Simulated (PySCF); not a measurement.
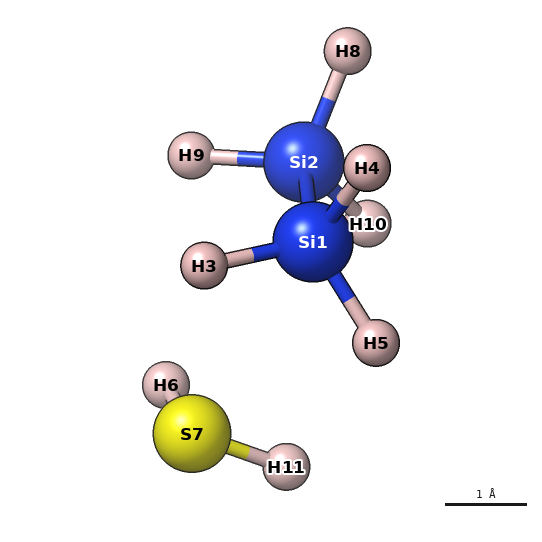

Numbered structure. The geometry was computed by an optimisation with PBE0-D4/def2-TZVP. No frequency run is at hand to confirm it as a minimum.

Estimate the angles Si2–Si1–H3, Si2–Si1–H4, Si2–Si1–H5, Si1–Si2–H8, Si1–Si2–H9, Si1–Si2–H10.

| angle | degrees |
| --- | --- |
| Si2–Si1–H3 | 111.0 |
| Si2–Si1–H4 | 109.9 |
| Si2–Si1–H5 | 110.9 |
| Si1–Si2–H8 | 110.4 |
| Si1–Si2–H9 | 111.2 |
| Si1–Si2–H10 | 111.0 |

The PBE0-D4/def2-TZVP run behind this (11 atoms in its input) took 5.2 min of wall time on 4 threads of Arm Neoverse V2. The host was shared with other jobs.
